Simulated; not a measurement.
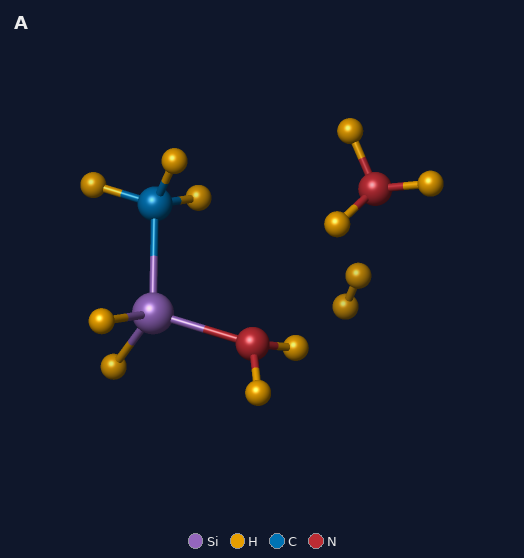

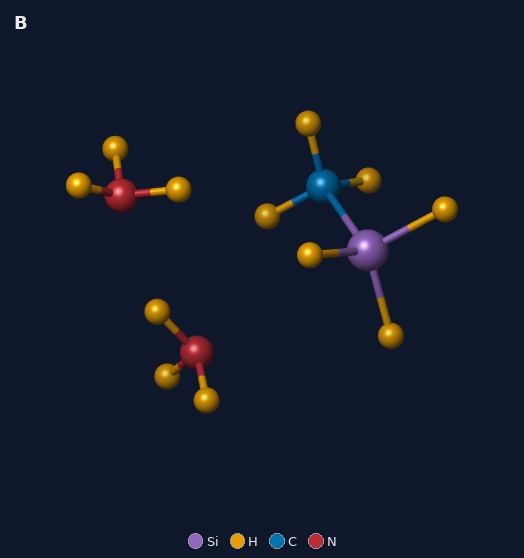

2 stationary structures of one formula. Geometries: PBE0-D4/def2-TZVP. Electronic energies: CCSD(T)/CBS (MP2 limit from def2-TZVPP and def2-QZVPP plus CCSD(T) − MP2), without zero-point energy. Each is one conformer, not always the lowest.

Rank them by energy, lowest first.

Answer. A is lowest (a minimum); B lies 19.1 kJ/mol above it (a minimum).
